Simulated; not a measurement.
**MoSe2/WS2: the cell at several levels of theory**

How does the equilibrium cell of a MoSe2/WS2 bilayer, stacking AB' depend on the functional? It is relaxed with PBE-D3(BJ), r2SCAN+rVV10 and PBE-D4. This is a trial cell built on a prototype, not taken from a measured structure, and it needn't be the compound's ground state.

Code: an electronic-structure code. PAW datasets, plane waves, zero pressure. Note: simulated data, non-magnetic, for a generated structure that need not be the stable one.

## Step 1: The system as given

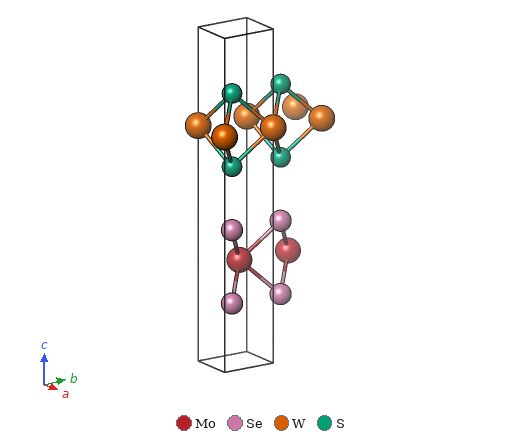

The cell seen slightly off an axis (molybdenum red, selenium pink, tungsten orange, sulfur teal). 1×2×1 cells are drawn. The vacuum above and below the sheet is cut short.

Coordinates:

```
Mo Se W S
1.0
     3.63852    0.00000    0.00000
    -1.81926    3.15105    0.00000
     0.00000    0.00000   28.00000
Mo Se W S
1 2 1 2
Direct
  0.33333 0.66667 0.38174
  0.66667 0.33333 0.44518
  0.66667 0.33333 0.31830
  0.00000 0.00000 0.61826
  0.66667 0.33333 0.68170
  0.66667 0.33333 0.55482
```
Periodic in the plane only; c spans the vacuum.

## Step 2: Relaxation with PBE-D3(BJ)

File input.yaml:

```yaml
crystal:
  lattice:
    - [3.638522695, 0.0, 0.0]
    - [-1.8192613475, 3.1510530861, 0.0]
    - [0.0, 0.0, 28.0]
  atoms:
    - { symbol: Mo, position: [0.3333333333, 0.6666666667, 0.3817397618] }
    - { symbol: Se, position: [0.6666666667, 0.3333333333, 0.4451785714] }
    - { symbol: Se, position: [0.6666666667, 0.3333333333, 0.3183009521] }
    - { symbol: W, position: [0.0, 0.0, 0.6182602382] }
    - { symbol: S, position: [0.6666666667, 0.3333333333, 0.6816990479] }
    - { symbol: S, position: [0.6666666667, 0.3333333333, 0.5548214286] }
  periodic: [true, true, false]
kpoints:
  mp_grid: { grid: [12, 12, 1] }
hamiltonian:
  xc: pbe
  dispersion: d3bj
scf:
  occupations: { method: fermi_dirac, width: 0.02 }
relax:
  f_tol: 0.005
  cell: {}
output:
  write_density: true
  write_potential: true
  elf: true
  volumetric_format: npy
```

Run with:

```
dft run input.yaml --threads 4 --pin off --max-ram 5529MiB --backend cpu --events-out ev --progress --plain --runs-dir out
```

The program printed:

```text
Warning: crystal.periodic: the lattice vector that does not repeat stood 0.000° off the slab's normal, 28.000 Å along it as the deck builds it. The run solves the slab on a vector along the normal, 44.150 Å long, with every atom where it was (on the deck's vector they left 17.82 Å outside them, and the widest stretch free of ions among them is 3.07 Å). A fractional position that the run reports is one of the run's cell, which starts as this one, and not of the deck's: it goes into a deck with that cell's vectors. The slab on that cell runs as it stands in a deck that lists each atom with its symbol and moment, types crystal.periodic and leaves out crystal.checkpoint, crystal.saddle_side, crystal.structure_sha256, crystal.space_group, crystal.setting, crystal.reduce_to_primitive, crystal.supercell, crystal.defects and each atom's wyckoff. Where those keys changed the vectors of the plane, lay the indices of each lattice_plane and lattice_line anew on these rows. Along the normal they count this vector already. An outside_sphere can name other atoms there (type this run's as sites). In the order of the run's atom list the slab is: crystal.lattice: [[3.638522695, 0.0, 0.0], [-1.8192613475, 3.1510530861, 0.0], [0.0, -0.0, 44.15029336480001]]; position: [0.3333333332999999, 0.6666666667, 0.24209835350543474]; position: [0.6666666667, 0.3333333333, 0.28233107980066224]; position: [0.6666666667, 0.3333333333, 0.2018656271467874]; position: [0.0, 0.0, 0.39209901792865287]; position: [0.6666666667, 0.3333333333, 0.43233174428730015]; position: [0.6666666667, 0.3333333333, 0.35186629163342537];
Warning: RAYON_NUM_THREADS=4 ignored (pool sized by the plan → 4); use --threads N
crystal.periodic: the lattice vector that does not repeat stood 0.000° off the slab's normal, 28.000 Å along it as the deck builds it. The run solves the slab on a vector along the normal, 44.150 Å long, with every atom where it was (on the deck's vector they left 17.82 Å outside them, and the widest stretch free of ions among them is 3.07 Å). A fractional position that the run reports is one of the run's cell, which starts as this one, and not of the deck's: it goes into a deck with that cell's vectors. The slab on that cell runs as it stands in a deck that lists each atom with its symbol and moment, types crystal.periodic and leaves out crystal.checkpoint, crystal.saddle_side, crystal.structure_sha256, crystal.space_group, crystal.setting, crystal.reduce_to_primitive, crystal.supercell, crystal.defects and each atom's wyckoff. Where those keys changed the vectors of the plane, lay the indices of each lattice_plane and lattice_line anew on these rows. Along the normal they count this vector already. An outside_sphere can name other atoms there (type this run's as sites). In the order of the run's atom list the slab is: crystal.lattice: [[3.638522695, 0.0, 0.0], [-1.8192613475, 3.1510530861, 0.0], [0.0, -0.0, 44.15029336480001]]; position: [0.3333333332999999, 0.6666666667, 0.24209835350543474]; position: [0.6666666667, 0.3333333333, 0.28233107980066224]; position: [0.6666666667, 0.3333333333, 0.2018656271467874]; position: [0.0, 0.0, 0.39209901792865287]; position: [0.6666666667, 0.3333333333, 0.43233174428730015]; position: [0.6666666667, 0.3333333333, 0.35186629163342537];
Engine: dft, aarch64-unknown-linux-gnu
Pseudopotentials: kind: paw
Pseudopotential: Mo, paw, valence charge 14, recommended cutoff 420 eV (normal), Mo.paw
Pseudopotential: Se, paw, valence charge 16, recommended cutoff 420 eV (normal), Se.paw
Pseudopotential: W, paw, valence charge 14, recommended cutoff 420 eV (normal), W.paw
Pseudopotential: S, paw, valence charge 6, recommended cutoff 420 eV (normal), S.paw
Functional definition: PBE
  parameter kappa = 0.804
  parameter beta = 0.06672455060314922
  exchange = pbe_x(kappa = kappa, mu = beta*pi^2/3)
  correlation = pbe_c(beta = beta)
Crystal: 6 atoms, lattice volume = 506.191 Å³
Basis set: ecut = 420 eV, 9735 PW (Γ), exchange–correlation on 50×50×600 points (8 copies of the dense FFT grid, shifted against one another)
Bands: 44, of which v1, the nominal top of the filled ones, is band 36 counted from 1 (35 counted from 0)
Symmetry: 6 space group operations
Space group: P3m1 (ITA 156), of the structure as read, at distance tolerance 8.0e-5 Å
k-points: 19 of 144 (time reversal used)
Non-local potential: Mo, projectors of the file, l = 0: 3, l = 1: 2, l = 2: 2, l = 3: 1
Non-local potential: Se, projectors of the file, l = 0: 2, l = 1: 2, l = 2: 3, l = 3: 1
Non-local potential: W, projectors of the file, l = 0: 3, l = 1: 2, l = 2: 2, l = 3: 1
Non-local potential: S, projectors of the file, l = 0: 2, l = 1: 2, l = 2: 2
PAW form: soft (Blöchl's): semilocal exchange-correlation on the pseudo side does not see the compensation charge
PAW one-centre angular grid: Mo, 590 points (default); XC on 64 Gauss nodes
PAW one-centre angular grid: Se, 590 points (default); XC on 64 Gauss nodes
PAW one-centre angular grid: W, 590 points (default); XC on 64 Gauss nodes
PAW one-centre angular grid: S, 110 points (default); XC on 64 Gauss nodes
Initial density: superposition of atomic densities (neutral atoms: chi_scale 0, normalization atom), corrected by the library's trained network
Initial wavefunctions: pseudopotential atomic-orbital guess
Functional: x = pbe(κ = 0.804, μ = 0.2195149727645171), c = pbe(β = 0.06672455060314922)
SCF iter   1: F=—  HF=-28085.342261 eV  |F-HF|=—  |Δ(HF+E_count)|=         —  Δρ=3.07e-3  dr2=1.04e-1  ethr=1.77e-3  ⟨swp⟩=14.9  Hψ=5109  notcnv=0
preconditioner: auto → Resta (q_TF=auto, 1.971 Å⁻¹)  ε∞=3.4  [insulator: Δε(μ)=0.372 eV  Ē_g=6.341 eV  σ=0.020 eV  W_gap=1.00  n_scr=26 (ndim 8)  ℏωp=9.9 eV  f_vac=0.691  D(μ)=0.00/eV (n_scr^D=0)  ε∞_Penn≈3.4  vacuum switching on, ρ_ref=2.9e-3 e/Å³]
SCF iter   2: F=—  HF=-28085.356607 eV  |F-HF|=—  |Δ(HF+E_count)|=   1.43e-2  Δρ=3.07e-3  dr2=1.31e-1  ethr=1.45e-4  ⟨swp⟩=3.6  Hψ=1630  notcnv=0  defer=47
SCF iter   3: F=—  HF=-28085.344002 eV  |F-HF|=—  |Δ(HF+E_count)|=   1.26e-2  Δρ=9.76e-4  dr2=3.89e-3  ethr=1.45e-4  ⟨swp⟩=2.7  Hψ=1274  notcnv=0  defer=47
SCF iter   4: F=—  HF=-28085.346753 eV  |F-HF|=—  |Δ(HF+E_count)|=   2.75e-3  Δρ=3.80e-4  dr2=5.71e-3  ethr=5.41e-6  ⟨swp⟩=3.0  Hψ=1748  notcnv=0  defer=47
SCF iter   5: F=—  HF=-28085.346382 eV  |F-HF|=—  |Δ(HF+E_count)|=   3.71e-4  Δρ=9.33e-5  dr2=6.18e-5  ethr=5.41e-6  ⟨swp⟩=2.4  Hψ=1077  notcnv=0  defer=47
SCF iter   6: F=—  HF=-28085.346376 eV  |F-HF|=—  |Δ(HF+E_count)|=   5.95e-6  Δρ=3.70e-5  dr2=1.63e-5  ethr=8.58e-8  ⟨swp⟩=3.6  Hψ=1814  notcnv=0  defer=47
SCF iter   7: F=—  HF=-28085.346375 eV  |F-HF|=—  |Δ(HF+E_count)|=   1.21e-6  Δρ=2.63e-5  dr2=1.41e-5  ethr=2.26e-8  ⟨swp⟩=2.9  Hψ=1308  notcnv=0  defer=47
SCF iter   8: F=—  HF=-28085.346374 eV  |F-HF|=—  |Δ(HF+E_count)|=   8.94e-7  Δρ=1.58e-5  dr2=4.50e-6  ethr=1.96e-8  ⟨swp⟩=2.8  Hψ=1110  notcnv=0  defer=47
SCF iter   9: F=—  HF=-28085.346374 eV  |F-HF|=—  |Δ(HF+E_count)|=   1.31e-7  Δρ=6.38e-6  dr2=1.34e-6  ethr=6.25e-9  ⟨swp⟩=2.8  Hψ=1147  notcnv=0  defer=47
SCF iter  10: F=—  HF=-28085.346374 eV  |F-HF|=—  |Δ(HF+E_count)|=   3.46e-8  Δρ=3.61e-6  dr2=2.24e-7  ethr=1.85e-9  ⟨swp⟩=2.6  Hψ=1115  notcnv=0  defer=47
SCF iter  11: F=-28085.346374 eV  HF=-28085.346374 eV  |F-HF|=9.09e-10  |Δ(HF+E_count)|=   5.47e-8  Δρ=1.37e-6  dr2=2.78e-8  ethr=1.39e-10  ⟨swp⟩=13.5  Hψ=6933  notcnv=0
WARN: dispersion: an atom stands within reach of a switch of its C6 between two reference coordination numbers of its element: through that C6 alone, e_disp changes by 0.025 eV or more while the distances to its neighbours run over a stretch of 0.05 Å that contains this geometry (sites counted from 0 in the run's list of atoms or, in a supercell that it derives, in that cell's: here a list of 6) — site 0 (Mo): coordination number 6.562 (about 6.19 to 6.94 with every neighbour 0.05 Å farther or nearer), switch near 6.499 between the references 11.056 (weight 0.99) and 1.942 (weight 0.01), e_disp changing by some 0.15 eV. This is how the published method behaves, and the energy and the forces stay consistent. Where you compare this geometry's total energy with another's, compare their components.e_disp too, and, where the geometries are yours to choose, keep both on one side of the switch, which a site's coordination number tells: a relaxation that ends in reach of it can search the other side under relax.adjacent_minimum: search, except where no move that the cell, the constraints and the symmetry allow carries the atom there
SCF 1 converged in 11 iterations: F = -28085.346374 eV  dr2 = 2.78e-8
relax step   1: F+E_penalty+E_count = -28085.34637366 eV  Δ(F+E_penalty+E_count) = +0.000e0 eV  max|allowed force component| = 3.963e0 eV/Å  Δτ_max = 0.0000 Å  P = -29.522 N/m  Ω = 506.191 Å³  fix = [c, alpha, beta]  reactions: c -0.000 N/m  (11 SCF iters, dr2 threshold 1.00e-7 eV, accepted)
[... from here on, the SCF cycles and remarks between the steps are left out ...]
relax step   2: F+E_penalty+E_count = -28087.56527234 eV  Δ(F+E_penalty+E_count) = -2.219e0 eV  max|allowed force component| = 2.010e0 eV/Å  Δτ_max = 0.1950 Å  P = -26.989 N/m  Ω = 488.544 Å³  energy of the carried Pulay correction = +4.235e-4 eV  fix = [c, alpha, beta]  reactions: c -0.000 N/m  (11 SCF iters, dr2 threshold 6.00e-7 eV, accepted)
relax step   3: F+E_penalty+E_count = -28089.14140132 eV  Δ(F+E_penalty+E_count) = -1.576e0 eV  max|allowed force component| = 1.187e0 eV/Å  Δτ_max = 0.1550 Å  P = -11.999 N/m  Ω = 441.621 Å³  energy of the carried Pulay correction = +1.626e-3 eV  fix = [c, alpha, beta]  reactions: c -0.000 N/m  (10 SCF iters, dr2 threshold 6.00e-7 eV, accepted)
relax step   4: F+E_penalty+E_count = -28089.74452557 eV  Δ(F+E_penalty+E_count) = -6.031e-1 eV  max|allowed force component| = 4.664e-1 eV/Å  Δτ_max = 0.1335 Å  P = +0.150 N/m  Ω = 396.730 Å³  energy of the carried Pulay correction = +2.895e-3 eV  fix = [c, alpha, beta]  reactions: c +0.000 N/m  (10 SCF iters, dr2 threshold 6.00e-7 eV, accepted)
relax step   5: F+E_penalty+E_count = -28089.75059802 eV  Δ(F+E_penalty+E_count) = -6.072e-3 eV  max|allowed force component| = 2.023e-1 eV/Å  Δτ_max = 0.1987 Å  P = -0.306 N/m  Ω = 394.827 Å³  energy of the carried Pulay correction = +2.951e-3 eV  fix = [c, alpha, beta]  reactions: c -0.000 N/m  (10 SCF iters, dr2 threshold 6.00e-7 eV, accepted)
relax step   6: F+E_penalty+E_count = -28089.75919343 eV  Δ(F+E_penalty+E_count) = -8.595e-3 eV  max|allowed force component| = 3.553e-2 eV/Å  Δτ_max = 0.1036 Å  P = -0.032 N/m  Ω = 394.866 Å³  energy of the carried Pulay correction = +2.950e-3 eV  fix = [c, alpha, beta]  reactions: c -0.000 N/m  (10 SCF iters, dr2 threshold 6.00e-7 eV, accepted)
relax step   7: F+E_penalty+E_count = -28089.75930808 eV  Δ(F+E_penalty+E_count) = -1.147e-4 eV  max|allowed force component| = 6.193e-3 eV/Å  Δτ_max = 0.0118 Å  P = +0.002 N/m  Ω = 394.908 Å³  energy of the carried Pulay correction = +2.949e-3 eV  fix = [c, alpha, beta]  reactions: c +0.000 N/m  (8 SCF iters, dr2 threshold 7.89e-8 eV, accepted)
relax step   8: F+E_penalty+E_count = -28089.75931450 eV  Δ(F+E_penalty+E_count) = -6.424e-6 eV  max|allowed force component| = 4.237e-4 eV/Å  Δτ_max = 0.0019 Å  P = +0.001 N/m  Ω = 394.907 Å³  energy of the carried Pulay correction = +2.949e-3 eV  fix = [c, alpha, beta]  reactions: c +0.000 N/m  (8 SCF iters, dr2 threshold 2.40e-9 eV, accepted)
relax step   9: F+E_penalty+E_count = -28089.75643796 eV  Δ(F+E_penalty+E_count) = +2.877e-3 eV  max|allowed force component| = 8.986e-4 eV/Å  Δτ_max = 0.0000 Å  P = -0.003 N/m  Ω = 394.907 Å³  fix = [c, alpha, beta]  reactions: c -0.000 N/m  stress off target by 3.25e-3 N/m on what of the cell is left free  SCF on the basis re-selected at this cell (its energy is not comparable with the rows above)  (10 SCF iters)
basis re-selected at this cell: Δ(F+E_penalty+E_count) = +2.877e-3 eV, ΔP = -0.004 N/m vs the last step (what re-selecting the basis moved, of the pressure what is left beyond the Pulay correction that the steps carried, after the strain that the cell walked since its last selection, with what the two solves' SCF thresholds leave and, on support functions, any second-order correction that the steps lacked; it is no measure of the basis error at this ecutwfc). The dense FFT grid was sized anew with the basis: this SCF ran on 24×24×300 points, the steps before it on 25×25×300, so part of this shift can come from that change (see relax.cell in the input reference). This SCF's stress stands 3.25e-3 N/m from its target on what of the cell is left free (relax.cell.stress_2d_tol is 5.00e-2 N/m) and its largest allowed force component is 8.99e-4 eV/Å (relax.f_tol is 5.00e-3 eV/Å): within both
SCF converged after 10 iterations
Free energy (F): -28089.756438 eV
Harris-Foulkes:  -28089.756438 eV  (|F-HF|=3.64e-11)
Internal energy: -28089.756438 eV  (E = F + TS)
E sigma→0 (E₀):  -28089.756438 eV
Fermi energy:    -4.638998 eV
--- Per-component energies (eV) ---
  E_band       = -2232.206739
  E_kinetic    = 1346.351266
  E_local      = -374358.454633  (includes V_loc(G=0)·N_el)
  E_nonlocal   = -990.702937
  E_hartree    = 186226.958608
  E_xc         = -855.238676
  E_vxc        = -841.984698  (∫ρ·V_xc dr)
  E_paw        = -16787.129112  (= ΣΔE_a)
  E_vpaw       = 158.667965  (= ΣTr[D̂ρ^β])
  E_aug_tail   = -0.001210  (compensation charges beyond the density's cutoff)
  E_ewald      = 177330.693716
  E_disp       = -2.233460  (pairwise vdW)
  E_smearing   = -0.000000  (= −TS)
  E_closure    = 0.000000  (closes the sum)
  Σ components = -28089.756438   (vs F -28089.756438, Δ=0.00e0)
--- Forces (eV/Å), atoms counted from 1 ---
  atom   1  Mo     0.00000000     0.00000000    -0.00011303
  atom   2  Se     0.00000000    -0.00000000     0.00064956
  atom   3  Se     0.00000000    -0.00000000    -0.00089851
  atom   4  W      0.00000000    -0.00000000     0.00042873
  atom   5  S      0.00000000     0.00000000     0.00038184
  atom   6  S      0.00000000     0.00000000    -0.00044799
  max |Σ_I F_I| component: 6.05e-7 eV/Å
--- 2D stress c σ (N/m, compression-positive) ---
       -0.003254      -0.000000      -0.000000
        0.000000      -0.003254      -0.000000
       -0.000000      -0.000000      -0.000000
  P = ½ c Tr σ = -0.0033 N/m
--- Band table (eV; the first three rows and the last of 19) ---
  k-point 0: bands = ["-79.7298", "-65.9726", "-52.6368", "-52.6368", "-52.6307", "-52.6307", "-52.5949", "-52.5949", "-52.5915", "-52.5915", "-52.5794", "-52.5765", "-43.9881", "-43.8657", "-43.8657", "-40.1832", "-39.9036", "-39.9036", "-20.4273", "-19.7206", "-18.8089", "-18.7105", "-12.0179", "-10.8704", "-8.6725", "-8.6725", "-8.0083", "-7.4526", "-7.4526", "-7.1846", "-7.1846", "-7.1661", "-6.1513", "-6.1513", "-5.9264", "-5.4024", "-2.9340", "-2.9340", "-2.7415", "-2.7415", "-2.0999", "-2.0999", "-1.9092", "-1.9092"]
[... 3 lines left out ...]
--- Relaxed structure (8 steps of the walk, 8 accepted, 1 SCFs on fresh bases) ---
  F+E_penalty+E_count = -28089.75643796 eV   max|allowed force component| = 8.986e-4 eV/Å   (the final SCF, on the basis selected at the relaxed cell)
  cell:  # Å, volume = 394.9070 Å³
    - [3.2137739171687456, -4.689495979189435e-34, -5.922721866895344e-80]
    - [-1.6068869585843728, 2.78320985428796, 7.574578608607567e-81]
    - [-7.18670542584642e-79, -3.087950743555263e-79, 44.15029336480001]
  atoms:
    - { symbol: Mo, position: [0.3333333333333333, 0.6666666666666666, 0.23997753537720737] }
    - { symbol: Se, position: [0.6666666666666667, 0.33333333333333337, 0.2784568478994815] }
    - { symbol: Se, position: [0.6666666666666667, 0.33333333333333337, 0.201483599813668] }
    - { symbol: W, position: [2.2815556713288068e-17, 3.083952846216891e-17, 0.39421005527485176] }
    - { symbol: S, position: [0.6666666666666667, 0.33333333333333337, 0.4294742457873545] }
    - { symbol: S, position: [0.6666666666666667, 0.33333333333333337, 0.3589898301496995] }
```

It took 99 s on 4 threads of Arm Neoverse V2, shared host; peak memory 1.1 GiB.

The steps:

| step | energy change (meV/atom) | largest force (eV/Å) | area (Å²/atom) |
| --- | --- | --- | --- |
| 1 | 0.0 | 3.9634 | 1.911 |
| 2 | -369.8 | 2.0095 | 1.844 |
| 3 | -632.5 | 1.1875 | 1.667 |
| 4 | -733.0 | 0.4664 | 1.498 |
| 5 | -734.0 | 0.2023 | 1.490 |
| 6 | -735.5 | 0.0355 | 1.491 |
| 7 | -735.5 | 0.0062 | 1.491 |
| 8 | -735.5 | 0.0004 | 1.491 |
| 9 | -735.0 | 0.0009 | 1.491 |

The table lists every geometry solved, with passes on a fresh basis, whose energies don't compare exactly with the rows above.

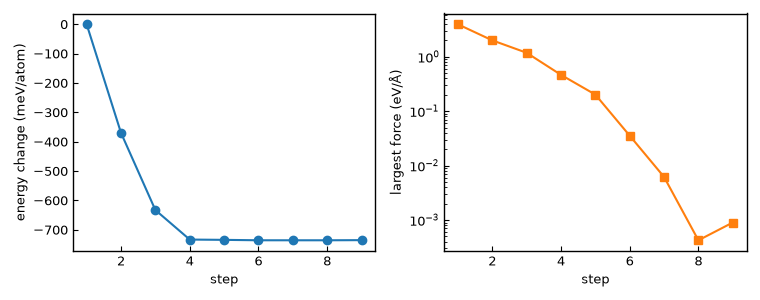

Energy (left) and largest force (right) by step.

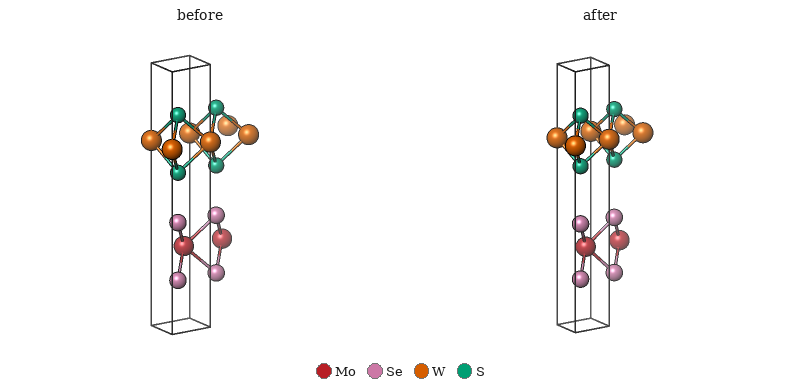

The cell before (left) and after (right), drawn at the same scale.

```
                       before   after    change
                a (Å)   3.639   3.214  -11.67 %
       area (Å²/atom)   1.911   1.491  -21.98 %
shortest distance (Å)   2.751   2.421  -12.00 %
        thickness (Å)  10.175  10.066  -0.109 Å
```

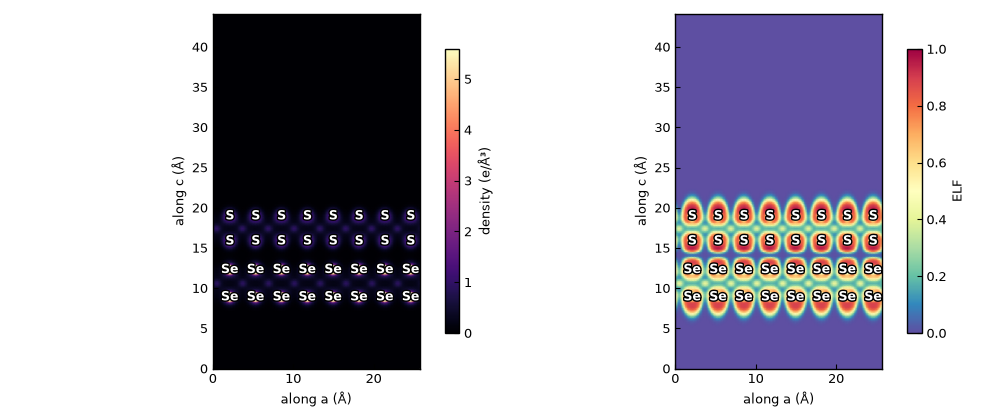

Density (left) and ELF (right) in a lattice plane of the grid's cell (edges 3.21 and 44.15 Å, at 0.333 of the third edge), which holds Se and S. Only atoms in the plane are labelled; the density scale stops at 5.59 e/Å³. Both are smooth fields of the valence electrons: close to the nuclei they are not physical.

Outside the cores ELF peaks at 0.96 beside S, off the lines to its neighbours, 0.9 Å from S; 0.89 beside Se, off the lines to its neighbours, 0.9 Å from Se; 0.87 on the S–W line, 0.8 Å from S.

[end of part 1 of 2]
